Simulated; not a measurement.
# V(100) / 5.0 Å / 2 layers Mo(100) / 4.5 Å / V(100) under bias, part 2 of 2

Wanted: I(V), the biased transmission and the potential profile of V(100) / 5.0 Å / 2 layers Mo(100) / 4.5 Å / V(100).

unnamed code; plane-wave DFT, PBE, PAW files; density and current solved under bias between two reservoirs (Landauer), atoms on ideal sites; PAW set soft_1.

So far. Step 2 (With a voltage probe of 25 meV): The biased cycles converged, and the potential of a lead differs from one period to the next by at most 38 meV, within some hundredths of an eV as wanted.

## 3. Coherent transport alone

The probe is taken away, which leaves coherent transport: elastic scattering and the film's resonances stay, the loss of phase and energy in the film goes, and states bound in the film are filled by rule, by the side they lie on.

Contents of input.yaml:

```yaml
crystal:
  lattice:
    - [3.026, 0.0, 0.0]
    - [0.0, 3.026, 0.0]
    - [0.0, 0.0, 70.5918543368]
  atoms:
    - { symbol: V, position: [0.0, 0.0, 0.0991615827] }
    - { symbol: V, position: [0.5, 0.5, 0.1205946505] }
    - { symbol: V, position: [0.0, 0.0, 0.1420277183] }
    - { symbol: V, position: [0.5, 0.5, 0.1634607861] }
    - { symbol: V, position: [0.0, 0.0, 0.1848938539] }
    - { symbol: V, position: [0.5, 0.5, 0.2063269217] }
    - { symbol: V, position: [0.0, 0.0, 0.2277599895] }
    - { symbol: V, position: [0.5, 0.5, 0.2491930573] }
    - { symbol: V, position: [0.0, 0.0, 0.2706261251] }
    - { symbol: V, position: [0.5, 0.5, 0.2920591929] }
    - { symbol: V, position: [0.0, 0.0, 0.3134922607] }
    - { symbol: V, position: [0.5, 0.5, 0.3349253285] }
    - { symbol: V, position: [0.0, 0.0, 0.3563583963] }
    - { symbol: V, position: [0.5, 0.5, 0.3777914641] }
    - { symbol: V, position: [0.0, 0.0, 0.3992245318] }
    - { symbol: V, position: [0.5, 0.5, 0.4206575996] }
    - { symbol: Mo, position: [0.0, 0.0, 0.4914873016] }
    - { symbol: Mo, position: [0.5, 0.5, 0.5155956686] }
    - { symbol: V, position: [0.5, 0.5, 0.5793424004] }
    - { symbol: V, position: [0.0, 0.0, 0.6007754682] }
    - { symbol: V, position: [0.5, 0.5, 0.6222085359] }
    - { symbol: V, position: [0.0, 0.0, 0.6436416037] }
    - { symbol: V, position: [0.5, 0.5, 0.6650746715] }
    - { symbol: V, position: [0.0, 0.0, 0.6865077393] }
    - { symbol: V, position: [0.5, 0.5, 0.7079408071] }
    - { symbol: V, position: [0.0, 0.0, 0.7293738749] }
    - { symbol: V, position: [0.5, 0.5, 0.7508069427] }
    - { symbol: V, position: [0.0, 0.0, 0.7722400105] }
    - { symbol: V, position: [0.5, 0.5, 0.7936730783] }
    - { symbol: V, position: [0.0, 0.0, 0.8151061461] }
    - { symbol: V, position: [0.5, 0.5, 0.8365392139] }
    - { symbol: V, position: [0.0, 0.0, 0.8579722817] }
    - { symbol: V, position: [0.5, 0.5, 0.8794053495] }
    - { symbol: V, position: [0.0, 0.0, 0.9008384173] }
kpoints:
  mp_grid: { grid: [6, 6, 1] }
hamiltonian:
  xc: pbe
  pseudopotentials: { kind: paw, paw: { folder: soft_1 } }
scf:
  occupations: { method: fermi_dirac, width: 0.1 }
  max_iter: 80
output:
  current_voltage:
    leads: [[7, 9], [25, 27]]
    bias: [0.5]
    kmesh: [12, 12]
    de: 0.036
    electrode_ends: [15, 18]
  write_potential: true
  write_density: true
  volumetric_format: npy
```

Launch:

```console
$ dft run input.yaml --threads 4 --pin off --max-ram 15360MiB --backend cpu --events-out ev --progress --plain --runs-dir out
```

Numbers of over 12 decimals in the logs are rounded to 6 here.

The program printed:

```text
[...]
Crystal: 34 atoms, lattice volume = 646.387 Å³
Basis set: ecut = 420 eV, 12459 PW (Γ)
Bands: 267, of which v1, the nominal top of the filled ones, is band 222 counted from 1 (221 counted from 0)
Symmetry: 8 space group operations
[...]
k-points: 10 of 36
[...]
SCF iter   1: F=—  HF=-103148.879840 eV  |F-HF|=—  |Δ(HF+E_count)|=         —  Δρ=1.28e-1  dr2=8.90e3  ethr=3.10e-3  ⟨swp⟩=8.7  Hψ=10983  notcnv=0
[...]
SCF iter  18: F=-103100.309205 eV  HF=-103100.309205 eV  |F-HF|=8.22e-9  |Δ(HF+E_count)|=   5.98e-8  Δρ=1.47e-6  dr2=6.28e-8  ethr=2.25e-11  ⟨swp⟩=25.7  Hψ=14579  notcnv=0
SCF 1 converged in 18 iterations: F = -103100.309205 eV  dr2 = 6.28e-8
[...]
bias +0 V, iteration  1: dr2 2.52e-1 eV, mean Fermi level 11.1375 eV
bias +0 V, iteration  2: dr2 2.98e-3 eV, mean Fermi level 11.1384 eV
bias +0 V, iteration  3: dr2 1.02e-3 eV, mean Fermi level 11.1370 eV
bias +0 V, iteration  4: dr2 1.48e-4 eV, mean Fermi level 11.1379 eV
bias +0 V, iteration  5: dr2 2.93e-5 eV, mean Fermi level 11.1379 eV
bias +0 V, iteration  6: dr2 4.19e-6 eV, mean Fermi level 11.1380 eV
bias +0 V, iteration  7: dr2 5.45e-8 eV, mean Fermi level 11.1380 eV
bias +0.5 V, iteration  1: dr2 4.15e3 eV, mean Fermi level 11.1702 eV
bias +0.5 V, iteration  2: dr2 6.57e2 eV, mean Fermi level 11.1546 eV
bias +0.5 V, iteration  3: dr2 1.38e2 eV, mean Fermi level 11.1402 eV
bias +0.5 V, iteration  4: dr2 4.39e-1 eV, mean Fermi level 11.1446 eV
bias +0.5 V, iteration  5: dr2 3.17e-2 eV, mean Fermi level 11.1458 eV
bias +0.5 V, iteration  6: dr2 2.57e-3 eV, mean Fermi level 11.1458 eV
bias +0.5 V, iteration  7: dr2 8.18e-5 eV, mean Fermi level 11.1458 eV
bias +0.5 V, iteration  8: dr2 2.75e-6 eV, mean Fermi level 11.1456 eV
bias +0.5 V, iteration  9: dr2 1.73e-6 eV, mean Fermi level 11.1456 eV
bias +0.5 V, iteration 10: dr2 1.08e-6 eV, mean Fermi level 11.1455 eV
bias +0.5 V, iteration 11: dr2 9.84e-8 eV, mean Fermi level 11.1455 eV
transmission: 110 of 1092 steps passed
transmission: 219 of 1092 steps passed
[...]
transmission: 1092 of 1092 steps passed
[...]
SCF converged after 18 iterations
Free energy (F): -103100.309205 eV
[...]
Internal energy: -103098.396652 eV  (E = F + TS)
E sigma→0 (E₀):  -103099.352928 eV
Entropy (-TS):   -1.912554 eV (-56.252 meV/atom)
Fermi energy:    11.134385 eV
[...]
--- Band table (eV; the first three rows and the last of 10) ---
  k-point 0: bands = [... 218 lower, 11.5367, 11.5369, 11.5504, 11.5504, 11.5504, 11.5504, 11.5757, 11.5758, ... 41 higher]
  k-point 1: bands = [... 218 lower, 11.3085, 11.3103, 11.4029, 11.4045, 11.4489, 11.4492, 11.4754, 11.4769, ... 41 higher]
  k-point 2: bands = [... 218 lower, 11.2160, 11.2185, 11.2190, 11.3315, 11.3330, 11.3557, 11.3563, 11.3579, ... 41 higher]
  k-point 9: bands = [... 218 lower, 11.0289, 11.0289, 11.4554, 11.4554, 11.4560, 11.4560, 11.9149, 11.9149, ... 41 higher]
--- Current–voltage curve ---
[...]
electrodes : end at 29.69 and 40.90 Å
  density    : 538 bands, filled at a thermal energy of 1.000e-1 eV; current at 300 K
[...]
At 0 V the conductance is 5.4282e-6 S, 5.9282e13 S/m².
  At 0.5 V, more electrons lie in bound states, which couple to no lead and are filled by their side, than have moved since 0 V: before a thin film that holds them the field can be low. See output.current_voltage.electrode_ends.
```

Wall time 21 min (4 threads of Arm Neoverse V1, shared host); peak memory 7.4 GiB.

Numbers from this step:

```yaml
conductance_at_0_v: 5.93e13 S/m²
conductance_at_0_v_per_cell: 0.07006 G₀
current_at_0p5_v: 1.44e-6 A
voltage_drop_at_0p5_v: 0.4949 V
i_v_at_the_lowest_positive_bias_per_cell: 0.03712 G₀
```

Cell area 9.157 Å². The current through one cell, I by bias:

| bias (V) | current through one cell, I (μA) |
| --- | --- |
| 0.000 | 0 |
| 0.500 | 1.44 |

Curves for up to five of the biases; the window between the two Fermi levels is ±V/2. The transmission per spin, zone mean by energy, zero at the mean Fermi level; read off at these points:

| energy (eV) | 0 V | 0.5 V |
| --- | --- | --- |
| -0.540 | - | 0.0343 |
| -0.468 | - | 0.00974 |
| -0.360 | - | 0.0182 |
| -0.288 | 0.0555 | 0.0653 |
| -0.216 | 0.0572 | 0.0730 |
| -0.108 | 0.171 | 0.0303 |
| -0.036 | 0.0741 | 0.0428 |
| 0.000 | 0.0919 | 0.0307 |
| 0.036 | 0.0503 | 0.0137 |
| 0.108 | 0.0472 | 0.0264 |
| 0.216 | 0.0717 | 0.0163 |
| 0.288 | 0.0281 | 0.00867 |
| 0.360 | - | 0.00974 |
| 0.468 | - | 0.0276 |
| 0.540 | - | 0.0604 |

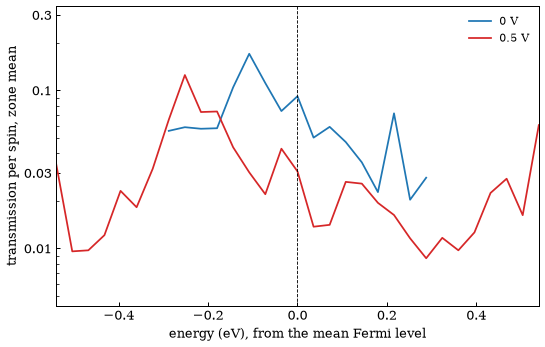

Transmission per spin, zone mean, plotted against energy.

Open channels of the leads at 0 V, zone mean against energy, zero at the Fermi level:

| energy (eV) | channels left | channels right |
| --- | --- | --- |
| -0.288 | 2.66 | 2.66 |
| -0.252 | 2.88 | 2.88 |
| -0.216 | 3.02 | 2.97 |
| -0.180 | 2.97 | 2.97 |
| -0.144 | 2.97 | 2.97 |
| -0.108 | 2.69 | 2.69 |
| -0.072 | 2.52 | 2.52 |
| -0.036 | 2.47 | 2.47 |
| 0.000 | 2.41 | 2.41 |
| 0.036 | 2.35 | 2.35 |
| 0.072 | 2.35 | 2.35 |
| 0.108 | 2.27 | 2.27 |
| 0.144 | 2.27 | 2.27 |
| 0.180 | 2.19 | 2.19 |
| 0.216 | 1.94 | 1.94 |
| 0.252 | 1.88 | 1.88 |
| 0.288 | 1.69 | 1.69 |

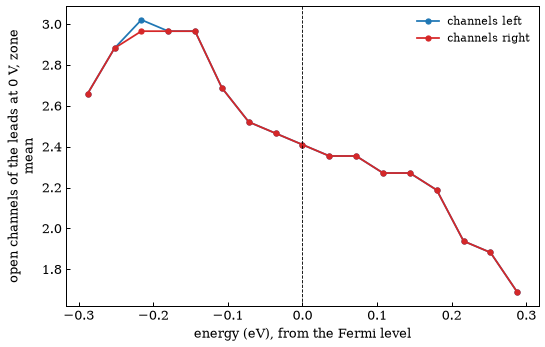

Open channels of the leads at 0 V, zone mean, plotted against energy.

Table of Hartree potential energy less that at 0 V, planar mean, 0.5 V by z:

| z (Å) | Hartree potential energy less that at 0 V, planar mean, 0.5 V (eV) |
| --- | --- |
| 0 | 0.0068 |
| 5 | 0.253 |
| 10 | 0.257 |
| 15 | 0.257 |
| 20 | 0.254 |
| 25 | 0.257 |
| 30 | 0.246 |
| 35 | -0.158 |
| 40 | -0.230 |
| 45 | -0.241 |
| 50 | -0.242 |
| 55 | -0.242 |
| 60 | -0.243 |
| 65 | -0.249 |
| 70 | -0.0244 |

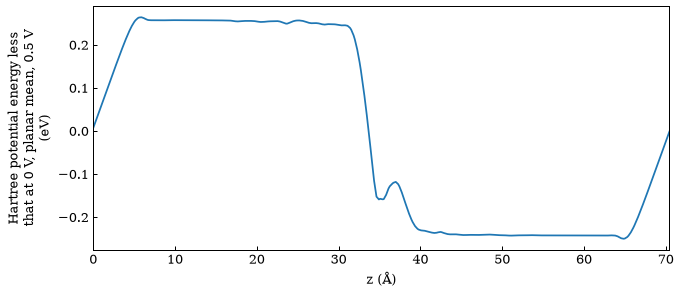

Hartree potential energy less that at 0 V, planar mean, 0.5 V, plotted against z.

The conductance at 0 V is 5.9e13 S/m², 6.4 % under the 6.3e13 S/m² of the last finished run.

## 4. What came out

```
conductance at 0 V, with the probe       : 6.3e13 S/m²
current density at 0.5 V, with the probe : 1.97e13 A/m²
voltage drop at 0.5 V, with the probe    : 0.492 V
```

In words: With the voltage probe the junction passes 2.0e13 A/m² at 0.5 V and has a conductance of 6.3e13 S/m² at 0 V. With 0.075 G0 per surface cell the junction lies between tunnelling and contact. 98.4 % of the bias falls between the cuts in the two leads at 0.5 V, the rest at the reservoirs. The conductance at 0 V is 1.6 times I/V at 0.5 V: with the probe the transmission lists the coherent part alone, so this isn't traced here. On every other k-point the current with the probe differs by up to 44 % (at 0.5 V), so the mesh isn't converged. On every other k-point the current without the probe differs by up to 56 % (at 0.5 V), so these currents give the order of magnitude alone. With the voltage probe the current at 0.5 V is 1.25 times that of coherent transport alone, a difference no larger than the currents' own change on the half mesh. Mo(100) is compressed by 3.8 % in plane to fit V(100), at its own atomic volume.

[Logs are printed without paths, hosts, clocks, repeated set-up lines and the standing remarks that a program may print on its own settings, such as how far it seeks lower states.]

[Hosts, paths, dates, database ids (printed as entryN), source tags and the programs' standing remarks are cut or masked in the printed files.]
